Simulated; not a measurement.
Single-point calculation, with input and output: AlF3 (charge −1)

AlF3, charge −1, multiplicity 2, computed with RPA (PBE)/def2-SVP, UKS.

The geometry was optimised with B3LYP/def2-SVP.

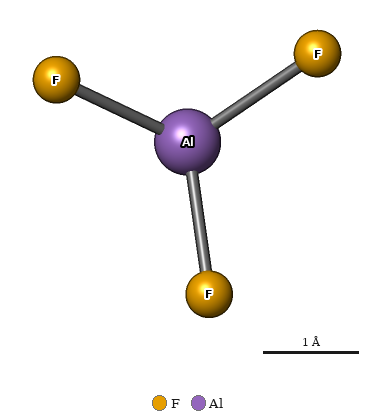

*The input geometry (ball-and-stick view, seen on its broad side). Sticks mark near contacts.*

Bond lengths as drawn: Al–F 1.71 Å.

### Input file
```yaml
crystal:
  periodic: [false, false, false]
  atoms:
    - {symbol: F, position_ang: [-0.098611, -0.298904, 1.674969]}
    - {symbol: Al, position_ang: [-0.022188, 0.014785, -0.008192]}
    - {symbol: F, position_ang: [0.038503, -1.484425, -0.836418]}
    - {symbol: F, position_ang: [1.425197, 0.872745, -0.334159]}
basis:
  gaussian: {orbitals: def2-SVP}
magnetization: {spin_polarized: true, initial_magnetization: 1}
hamiltonian: {xc: pbe}
correlation: {method: rpa, frozen_orbitals: {Al: 5, F: 1}}
total_charge: -1
```

Machine: 1 thread of Arm Neoverse V2, 24 GiB of memory available, shared host.

Run as:
```bash
dft run input.yaml --threads 1 --pin off --max-ram 3480MiB --events-out events.jsonl --progress --plain --runs-dir runs
```

### What the program printed
```
Functional definition: PBE
  name "PBE"
  parameter kappa = 0.804
  parameter beta = 0.06672455060314922
  exchange = pbe_x(kappa = kappa, mu = beta*pi^2/3)
  correlation = pbe_c(beta = beta)
542 factors; integrals over basis functions are off by at most 5.8e-4 eV
mean field evaluation 1: about -14733.6616 eV, gradient 3.8e0 eV
mean field evaluation 2: about -14733.6578 eV, gradient 3.8e0 eV
mean field evaluation 4: about -14733.7408 eV, gradient 1.8e0 eV
mean field evaluation 8: about -14733.7502 eV, gradient 2.9e-2 eV
mean field evaluation 16: about -14733.7502 eV, gradient 3.7e-6 eV
mean field -14733.75022610 eV, -541.4553339146 hartree, gradient 3.7e-6 eV, S^2 0.750681; 0 other end points of the search recorded, 0 dependent functions left out
8 core orbitals not correlated: weight in the atoms' cores, before any rotation towards them, 1.000 or more for the frozen orbitals, at most 0.000 for the correlated occupied ones
reference -14697.11683170 eV, -540.1090815013 hartree; 13, 12 occupied and 39, 40 virtual orbitals, 542 factors
Total energy: -14721.39491258 eV, -541.0012845176 hartree
```

### Summary

- outcome: converged
- total energy: −541.001285 hartree
- SCF energy: −541.455336 hartree
- correlation energy: −0.892203 hartree
- basis functions: 60
- ⟨S²⟩: 0.751
- SCF solution under orbital rotations: stable
- wall time: 1.7 s
- peak memory: 0.13 GiB
